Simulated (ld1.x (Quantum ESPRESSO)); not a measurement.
# A PAW potential for W, from input to tests, part 2 of 2

Aim: build the potential from the settings below, then test how well it stands in for the atom: other configurations, scattering, ghost states and the plane-wave cutoff that it needs.

ld1.x (Quantum ESPRESSO) 7.5; PBE, scalar-relativistic. Step numbers count through all parts.

## 3. Transferability test

Input file W.test.in:

```
 &input
   title='W', zed=74., rel=1, dft='PBE', iswitch=2,
   config='[Xe] 4f14 5d4 6s2 6p0'
 /
 &test
   file_pseudo='W.UPF', nconf=8,
   configts(1)='5d4 6s2 6p0',
   configts(2)='5d4 6s1 6p0',
   configts(3)='5d4 6s0 6p0',
   configts(4)='5d3 6s0 6p0',
   configts(5)='5d4 6s1.5 6p0',
   configts(6)='5d4 6s0 6p1',
   configts(7)='5d3 6s2 6p0',
   configts(8)='5d5 6s0 6p0'
 /
```

On the command line:

```bash
$ ld1.x < W.test.in > W.test.out
```

W.test.out, the pseudopotential blocks:

```text
     ---------------------- Testing the pseudopotential ----------------------

     W
     scalar relativistic calculation

     atomic number is 74.00   valence charge is  6.00
     dft =SLA  PW   PBX  PBC   lsd =0 sic =0 latt =0  beta=0.20 tr2=1.0E-14
     mesh =1273 r(mesh) =  99.08072 xmin = -7.00 dx = 0.01250

     n l     nl             e AE (Ry)        e PS (Ry)    De AE-PS (Ry)
     3 2     5D   1( 4.00)       -0.32927       -0.32929        0.00002
     1 0     6S   1( 2.00)       -0.41988       -0.41986       -0.00001
     2 1     6P   1( 0.00)       -0.10005       -0.10003       -0.00002

     eps = 3.4E-17  iter =  6

     Etot =  -32285.036163 Ry,  -16142.518081 Ha, -439260.294494 eV
     Etotps =  -654.361657 Ry,    -327.180829 Ha,   -8903.043903 eV

     Ekin =      44.121576 Ry,      22.060788 Ha,     600.304622 eV
     Encl =     -66.598320 Ry,     -33.299160 Ha,    -906.116305 eV
     Ehrt =      13.490191 Ry,       6.745096 Ha,     183.543404 eV
     Ecxc =    -645.375105 Ry,    -322.687552 Ha,   -8780.775625 eV

     ---------------------- End of pseudopotential test ----------------------

     ---------------------- Testing the pseudopotential ----------------------

     W
     scalar relativistic calculation

     atomic number is 74.00   valence charge is  6.00
     dft =SLA  PW   PBX  PBC   lsd =0 sic =0 latt =0  beta=0.20 tr2=1.0E-14
     mesh =1273 r(mesh) =  99.08072 xmin = -7.00 dx = 0.01250

     n l     nl             e AE (Ry)        e PS (Ry)    De AE-PS (Ry)
     3 2     5D   1( 4.00)       -0.86192       -0.86215        0.00023
     1 0     6S   1( 1.00)       -0.89530       -0.89546        0.00016
     2 1     6P   1( 0.00)       -0.50053       -0.50012       -0.00041

     eps = 7.6E-15  iter = 11

     Etot =  -32284.383265 Ry,  -16142.191633 Ha, -439251.411371 eV
     Etotps =  -653.708405 Ry,    -326.854202 Ha,   -8894.155947 eV
     dEtot_ae =       0.652898 Ry
     dEtot_ps =       0.653253 Ry,   Delta E=      -0.000355 Ry

     Ekin =      43.759442 Ry,      21.879721 Ha,     595.377545 eV
     Encl =     -62.969560 Ry,     -31.484780 Ha,    -856.744512 eV
     Ehrt =      10.519842 Ry,       5.259921 Ha,     143.129748 eV
     Ecxc =    -645.018129 Ry,    -322.509065 Ha,   -8775.918728 eV

     ---------------------- End of pseudopotential test ----------------------

     ---------------------- Testing the pseudopotential ----------------------

     W
     scalar relativistic calculation

     atomic number is 74.00   valence charge is  6.00
     dft =SLA  PW   PBX  PBC   lsd =0 sic =0 latt =0  beta=0.20 tr2=1.0E-14
     mesh =1273 r(mesh) =  99.08072 xmin = -7.00 dx = 0.01250

     n l     nl             e AE (Ry)        e PS (Ry)    De AE-PS (Ry)
     3 2     5D   1( 4.00)       -1.46122       -1.46263        0.00141
     1 0     6S   1( 0.00)       -1.41739       -1.41594       -0.00145
     2 1     6P   1( 0.00)       -0.95514       -0.95172       -0.00342

     eps = 1.5E-15  iter =  9

     Etot =  -32283.230847 Ry,  -16141.615423 Ha, -439235.731921 eV
     Etotps =  -652.556030 Ry,    -326.278015 Ha,   -8878.477095 eV
     dEtot_ae =       1.805316 Ry
     dEtot_ps =       1.805627 Ry,   Delta E=      -0.000311 Ry

     Ekin =      42.369781 Ry,      21.184891 Ha,     576.470240 eV
     Encl =     -58.053565 Ry,     -29.026782 Ha,    -789.858988 eV
     Ehrt =       7.735612 Ry,       3.867806 Ha,     105.248361 eV
     Ecxc =    -644.607859 Ry,    -322.303929 Ha,   -8770.336709 eV

     ---------------------- End of pseudopotential test ----------------------

     ---------------------- Testing the pseudopotential ----------------------

     W
     scalar relativistic calculation

     atomic number is 74.00   valence charge is  6.00
     dft =SLA  PW   PBX  PBC   lsd =0 sic =0 latt =0  beta=0.20 tr2=1.0E-14
     mesh =1273 r(mesh) =  99.08072 xmin = -7.00 dx = 0.01250

     n l     nl             e AE (Ry)        e PS (Ry)    De AE-PS (Ry)
     3 2     5D   1( 3.00)       -2.28639       -2.30853        0.02214  !
     1 0     6S   1( 0.00)       -2.08186       -2.09083        0.00897  !
     2 1     6P   1( 0.00)       -1.53018       -1.52665       -0.00352

     eps = 4.6E-15  iter =  9

     Etot =  -32281.365306 Ry,  -16140.682653 Ha, -439210.349951 eV
     Etotps =  -650.679861 Ry,    -325.339930 Ha,   -8852.950503 eV
     dEtot_ae =       3.670856 Ry
     dEtot_ps =       3.681797 Ry,   Delta E=      -0.010941 Ry

     Ekin =      36.934937 Ry,      18.467469 Ha,     502.525422 eV
     Encl =     -48.660080 Ry,     -24.330040 Ha,    -662.054120 eV
     Ehrt =       4.662529 Ry,       2.331264 Ha,      63.436937 eV
     Ecxc =    -643.617246 Ry,    -321.808623 Ha,   -8756.858743 eV

     ---------------------- End of pseudopotential test ----------------------

     ---------------------- Testing the pseudopotential ----------------------

     W
     scalar relativistic calculation

     atomic number is 74.00   valence charge is  6.00
     dft =SLA  PW   PBX  PBC   lsd =0 sic =0 latt =0  beta=0.20 tr2=1.0E-14
     mesh =1273 r(mesh) =  99.08072 xmin = -7.00 dx = 0.01250

     n l     nl             e AE (Ry)        e PS (Ry)    De AE-PS (Ry)
     3 2     5D   1( 4.00)       -0.58620       -0.58623        0.00003
     1 0     6S   1( 1.50)       -0.65091       -0.65107        0.00016
     2 1     6P   1( 0.00)       -0.29183       -0.29176       -0.00007

     eps = 4.8E-15  iter =  9

     Etot =  -32284.769172 Ry,  -16142.384586 Ha, -439256.661901 eV
     Etotps =  -654.094538 Ry,    -327.047269 Ha,   -8899.409558 eV
     dEtot_ae =       0.266991 Ry
     dEtot_ps =       0.267119 Ry,   Delta E=      -0.000129 Ry

     Ekin =      44.045298 Ry,      22.022649 Ha,     599.266802 eV
     Encl =     -64.929521 Ry,     -32.464760 Ha,    -883.411137 eV
     Ehrt =      11.994329 Ry,       5.997165 Ha,     163.191161 eV
     Ecxc =    -645.204644 Ry,    -322.602322 Ha,   -8778.456384 eV

     ---------------------- End of pseudopotential test ----------------------

     ---------------------- Testing the pseudopotential ----------------------

     W
     scalar relativistic calculation

     atomic number is 74.00   valence charge is  6.00
     dft =SLA  PW   PBX  PBC   lsd =0 sic =0 latt =0  beta=0.20 tr2=1.0E-14
     mesh =1273 r(mesh) =  99.08072 xmin = -7.00 dx = 0.01250

     n l     nl             e AE (Ry)        e PS (Ry)    De AE-PS (Ry)
     3 2     5D   1( 4.00)       -0.95514       -0.95771        0.00257
     1 0     6S   1( 0.00)       -0.96177       -0.96289        0.00112
     2 1     6P   1( 1.00)       -0.55469       -0.55476        0.00006

     eps = 2.5E-15  iter = 14

     Etot =  -32283.982473 Ry,  -16141.991236 Ha, -439245.958312 eV
     Etotps =  -653.306724 Ry,    -326.653362 Ha,   -8888.690797 eV
     dEtot_ae =       1.053690 Ry
     dEtot_ps =       1.054934 Ry,   Delta E=      -0.001244 Ry

     Ekin =      43.075845 Ry,      21.537922 Ha,     586.076724 eV
     Encl =     -61.533048 Ry,     -30.766524 Ha,    -837.199769 eV
     Ehrt =      10.041596 Ry,       5.020798 Ha,     136.622878 eV
     Ecxc =    -644.891117 Ry,    -322.445558 Ha,   -8774.190630 eV

     ---------------------- End of pseudopotential test ----------------------

     ---------------------- Testing the pseudopotential ----------------------

     W
     scalar relativistic calculation

     atomic number is 74.00   valence charge is  6.00
     dft =SLA  PW   PBX  PBC   lsd =0 sic =0 latt =0  beta=0.20 tr2=1.0E-14
     mesh =1273 r(mesh) =  99.08072 xmin = -7.00 dx = 0.01250

     n l     nl             e AE (Ry)        e PS (Ry)    De AE-PS (Ry)
     3 2     5D   1( 3.00)       -0.99174       -0.99441        0.00267
     1 0     6S   1( 2.00)       -0.96542       -0.96649        0.00106
     2 1     6P   1( 0.00)       -0.54328       -0.54270       -0.00058

     eps = 4.0E-16  iter = 15

     Etot =  -32284.387175 Ry,  -16142.193588 Ha, -439251.464568 eV
     Etotps =  -653.711467 Ry,    -326.855733 Ha,   -8894.197606 eV
     dEtot_ae =       0.648988 Ry
     dEtot_ps =       0.650191 Ry,   Delta E=      -0.001203 Ry

     Ekin =      42.725988 Ry,      21.362994 Ha,     581.316683 eV
     Encl =     -61.711100 Ry,     -30.855550 Ha,    -839.622286 eV
     Ehrt =       9.957110 Ry,       4.978555 Ha,     135.473379 eV
     Ecxc =    -644.683465 Ry,    -322.341732 Ha,   -8771.365382 eV

     ---------------------- End of pseudopotential test ----------------------

     ---------------------- Testing the pseudopotential ----------------------

     W
     scalar relativistic calculation

     atomic number is 74.00   valence charge is  6.00
     dft =SLA  PW   PBX  PBC   lsd =0 sic =0 latt =0  beta=0.20 tr2=1.0E-14
     mesh =1273 r(mesh) =  99.08072 xmin = -7.00 dx = 0.01250

     n l     nl             e AE (Ry)        e PS (Ry)    De AE-PS (Ry)
     3 2     5D   1( 5.00)       -0.74575       -0.74087       -0.00488
     1 0     6S   1( 0.00)       -0.83049       -0.83103        0.00054
     2 1     6P   1( 0.00)       -0.46085       -0.46158        0.00073

     eps = 7.4E-15  iter =  9

     Etot =  -32284.323829 Ry,  -16142.161914 Ha, -439250.602699 eV
     Etotps =  -653.646335 Ry,    -326.823167 Ha,   -8893.311442 eV
     dEtot_ae =       0.712334 Ry
     dEtot_ps =       0.715323 Ry,   Delta E=      -0.002989 Ry

     Ekin =      44.963561 Ry,      22.481780 Ha,     611.760411 eV
     Encl =     -64.372545 Ry,     -32.186272 Ha,    -875.833088 eV
     Ehrt =      11.104497 Ry,       5.552248 Ha,     151.084378 eV
     Ecxc =    -645.341848 Ry,    -322.670924 Ha,   -8780.323143 eV

     ---------------------- End of pseudopotential test ----------------------
```

Energies count from the reference configuration 5d4 6s2 6p0; the error is all-electron less pseudo.

| valence configuration | charge | ΔE all-electron (eV) | error AE − PS (meV) |
| --- | --- | --- | --- |
| 5d4 6s1 6p0 | +1 | 8.883 | -4.8 |
| 5d4 6s0 6p0 | +2 | 24.563 | -4.2 |
| 5d3 6s0 6p0 | +3 | 49.945 | -149 |
| 5d4 6s1.5 6p0 | +0.5 | 3.633 | -1.8 |
| 5d4 6s0 6p1 | +1 | 14.336 | -17 |
| 5d3 6s2 6p0 | +1 | 8.830 | -16 |
| 5d5 6s0 6p0 | +1 | 9.692 | -41 |

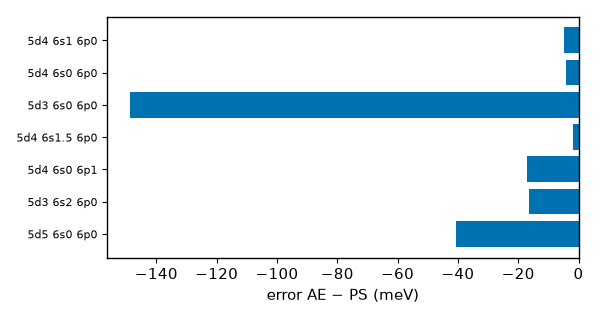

Error of the potential in each test configuration.

## 4. Logarithmic derivatives

Taken from the files of the generation run. The phase is arctan(r·u′/u) with u = r·R, unwrapped, with energies in Ry. A pole is an energy at which the radial function vanishes at the test radius. The pseudo phase is shifted by a multiple of π to meet the all-electron one at the reference energy. Levels narrower than the energy grid can be missing from the poles. The last column is the largest difference on the grid between −1 and +1 Ry.

```tsv
channel	radius (bohr)	reference (Ry)	poles AE	poles PS	window around the reference with phases within 0.05 rad (Ry)	largest difference near zero (rad)
s	3.29	-0.42	0.58	0.55, 2.46	below 1.7	0.009
p	3.29	-0.10	1.68	1.63, 2.58	below 2.1	0.001
d	3.29	-0.33	-0.10, 3.68	-0.10, 3.70	below 1.0	0.030
```

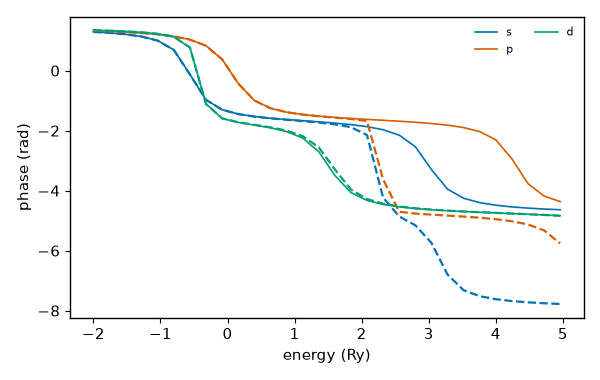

All-electron (solid) and pseudo (dashed) phases against energy.

## 5. Plane-wave convergence, by spherical Bessel functions

A separate test, outside the generator: the pseudo-atom's Hamiltonian at the reference potential is diagonalised in spherical Bessel functions j_l(qr) that vanish at 20 bohr, with q² up to the cutoff.

All-electron valence levels (Ry): 6s -0.4199, 6p -0.1001, 5d -0.3293. The lowest levels of each channel (Ry) by cutoff; the last column sums, over occupied levels, occupation times the distance from the level at 400 Ry. A positive value at high cutoff is not a bound level.

| cutoff (Ry) | s #1 | p #1 | d #1 | f #1 | Σ f·Δε (mRy) |
| --- | --- | --- | --- | --- | --- |
| 8 | -0.4197 | -0.1000 | -0.2989 | 0.1094 | 121.7 |
| 10 | -0.4198 | -0.1000 | -0.3259 | 0.1094 | 13.7 |
| 12 | -0.4198 | -0.1000 | -0.3289 | 0.1094 | 1.5 |
| 18 | -0.4199 | -0.1001 | -0.3292 | 0.1094 | 0.4 |
| 21 | -0.4199 | -0.1001 | -0.3292 | 0.1094 | 0.1 |
| 25 | -0.4199 | -0.1001 | -0.3292 | 0.1094 | 0.1 |
| 400 | -0.4199 | -0.1001 | -0.3293 | 0.1094 | 0.0 |

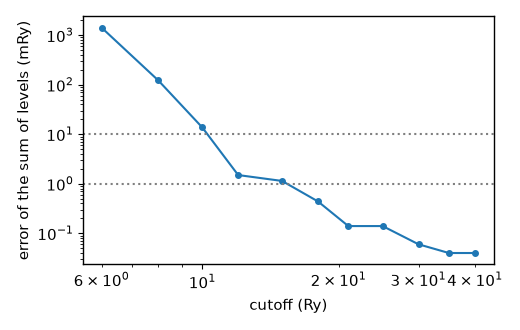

Occupation-weighted error of the valence levels against the cutoff; the dotted lines mark 10 and 1 mRy.

The sum stays within 10 mRy from 12 Ry and within 1 mRy from 18 Ry. The sum leaves out empty levels, which can need more. Ghost test: no level below the all-electron spectrum of its channel (s, p, d, f tested).

## 6. Results

The summary covers parts 1 to 2.

| quantity | value |
| --- | --- |
| cutoffs for 10 and 1 mRy, occupied levels | 12 Ry and 18 Ry |
| bound ghosts | none found |
| largest test error (AE − PS) | -149 meV, for 5d3 6s0 6p0 |
| largest phase difference near zero energy, channels read | 0.030 rad |
| lowest eigenvalue of the overlap (Bessel basis) | 0.542 (p) |

In words: The worst unpolarised test, 5d3 6s0 6p0, is off by 149 meV on 49.9 eV; by total energies transferability rates as fair for so large an energy. That test lies far up in energy; among those under 40 eV, nearer to bonding, the largest error is 41 meV. The potential is soft on the atom at that tolerance: the looser tolerance needs 12 Ry. The slowest occupied level is 5d: taken alone it needs 12 Ry to come within 1 mRy, against 6 Ry or less for 6s. It is free of bound ghosts as far as tested. Near zero energy the largest phase difference among the channels read is 0.03 rad, in the d channel.

The calculation behind this took 3.2 s of wall time on one thread of Intel Xeon Platinum 8488C. The machine was shared with other jobs.
